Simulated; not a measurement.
# Ionisation energy of 1T-CdCl₂ under Al₂STe

1T-CdCl₂ under Al₂STe between vacuum on both sides (PBEsol-D3(BJ), 12 × 12 k-points in the plane). The curve is the electrostatic potential energy of an electron, averaged over planes parallel to the surface; zero is the valence edge.

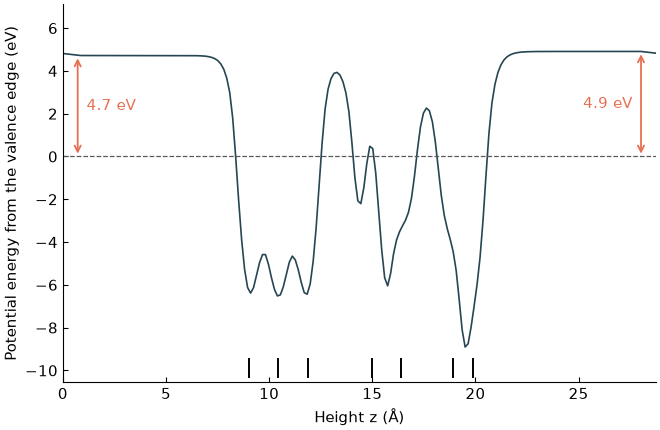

Away from the layers the potential is flat, and its height above the valence edge is the ionisation energy: 4.9 eV on the upper face and 4.7 eV on the lower one. The difference of 0.2 eV is the step that the slab's dipole makes between its two sides. The ticks at the foot mark the seven atomic layers, 10.9 Å from the first to the last. Near the atoms the curve depends on how their cores are smoothed; only its flat parts count here. PBEsol puts the valence edge too high as a rule, so measured ionisation energies tend to be larger. Both sheets share one cell in the plane, so at least one of them is strained.

Unless a measurement is named, the values are calculated.

The run (SCF, bands and DOS, PBEsol-D3(BJ), Al2CdTeSCl2, 7 atoms, k-mesh 12×12×1, cutoff 420 eV) took 33 s on 4 threads of Arm Neoverse V1, shared host.
